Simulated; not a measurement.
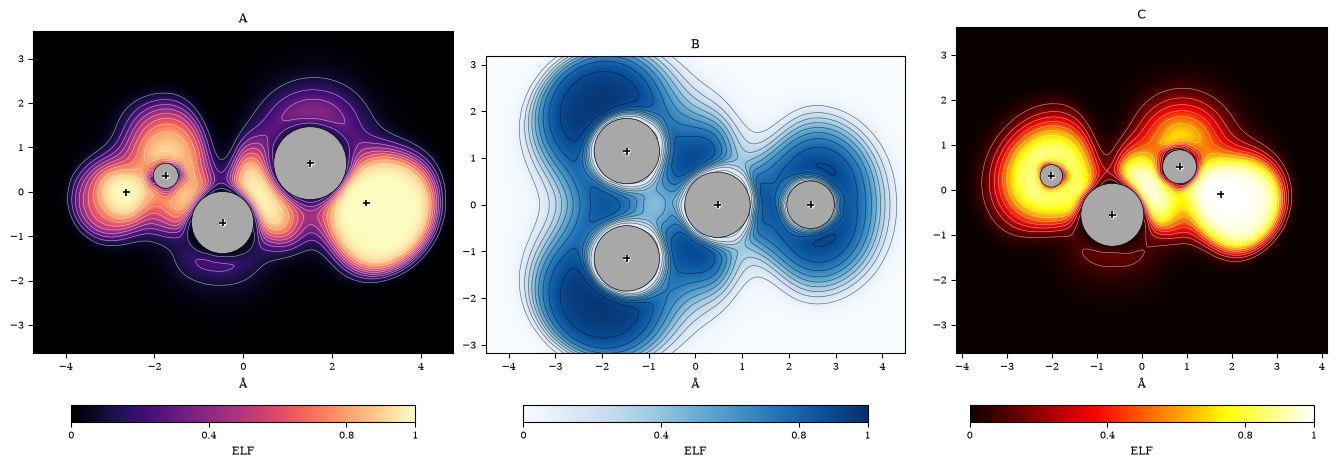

The electron localisation function of 3 systems, each on a plane through atoms (crosses mark nuclei in the plane; grey discs cover the cores).

Computed with isolated molecule in a Gaussian basis; Kohn-Sham density functional theory, functional PBE0.

System 1: CH₃F₃Si, the plane of atoms Si5, C1 and H7. Geometry: B3LYP-D3(BJ)/def2-SVP.

```xyz
8

C    -0.2150   -0.0989   -2.0672
F     0.8509    0.8494    0.4090
F    -1.6212    0.0933    0.4132
F    -0.9509    2.3149   -0.7261
Si   -0.4855    0.7946   -0.4842
H     0.1007   -1.1362   -1.8765
H    -1.1415   -0.1219   -2.6612
H     0.5666    0.3977   -2.6626
```

System 2: FGeH₅OSi, the plane of atoms Si4, Ge2 and H9. Geometry: B3LYP/6-31G*.

```yaml
atoms:
  - { symbol: F, position_ang: [-0.5329, 2.5447, -2.4225] }
  - { symbol: Ge, position_ang: [-1.2626, -0.3716, -1.0307] }
  - { symbol: O, position_ang: [-1.3750, 2.6792, 0.1275] }
  - { symbol: Si, position_ang: [-0.4279, 1.8609, -0.9577] }
  - { symbol: H, position_ang: [-1.1058, 3.5794, 0.3626] }
  - { symbol: H, position_ang: [1.0114, 1.9472, -0.5811] }
  - { symbol: H, position_ang: [-1.0898, -1.0478, 0.3499] }
  - { symbol: H, position_ang: [-2.7601, -0.4039, -1.4096] }
  - { symbol: H, position_ang: [-0.4793, -1.2069, -2.0714] }
```

System 3: ClSi₃ (charge +1, triplet), the molecular plane. Geometry: PBE0-D3(BJ)/def2-SVP.

```xyz
4

Cl   -4.0587   -1.7878    0.6601
Si   -2.2526   -1.1499    0.1133
Si   -0.9605    0.4316   -0.8408
Si   -0.0272   -1.4896   -0.0005
```

Q: Match each panel to its system.

A: Panel A is system 2, FGeH₅OSi: the plane holds Ge, O, Si and H. Si–O (1.66 Å): the ELF peaks at about 0.85 between the atoms, as expected for a polar covalent bond. Panel B is system 3, ClSi₃: the plane holds Cl and Si. Si–Cl (1.99 Å): the ELF peaks at about 0.85 between the atoms: a shared but strongly polarised pair. Panel C is system 1, CH₃F₃Si: the plane holds C, F, Si and H. Si–F (1.61 Å): the ELF peaks at about 0.85 in the valence shell of F, 0.6 Å from its nucleus, and is about 0.50 at the midpoint.

Run times: 3 timed runs behind this (inputs of 4 to 9 atoms) took 6.9 to 12 s of wall time each, on one thread of Intel Xeon 6975P-C (Granite Rapids). Launch command: `dft run input.yaml --threads 1 --pin off --max-ram 2610MiB --events-out events.jsonl --progress --plain --runs-dir runs`. The hosts were shared, so the times are rough. The program was a development build.
